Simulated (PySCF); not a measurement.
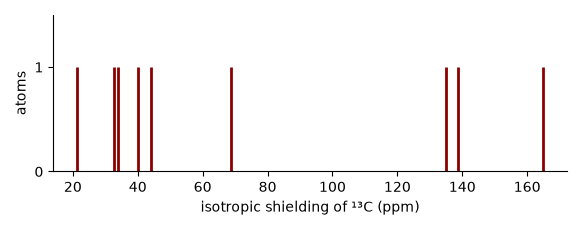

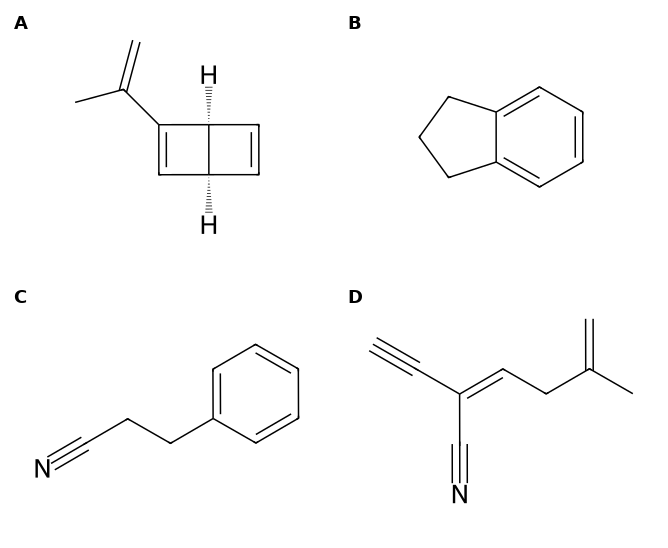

The sticks are computed shieldings of one of the molecules, for one fixed geometry (GFN2-xTB) with near-equal lines merged to their mean. Low shielding means a high chemical shift. Method: GIAO PBE0/pcSseg-1 NMR shielding, non-relativistic, gas phase (PySCF 2.14.0).

### Match the spectrum to a structure.

A, `C=C(C)C1=C[C@@H]2C=C[C@H]12`. Its 9 C atoms give lines at 21.1, 32.6, 34.0, 39.9, 44.2, 68.8, 135.0, 138.7, 165.0 ppm.

Cost: 4 timed runs behind this (PBE0/pcSseg-1 NMR shielding; inputs of 19 atoms) took 31 to 42 s of wall time each, on one thread (processor not recorded).
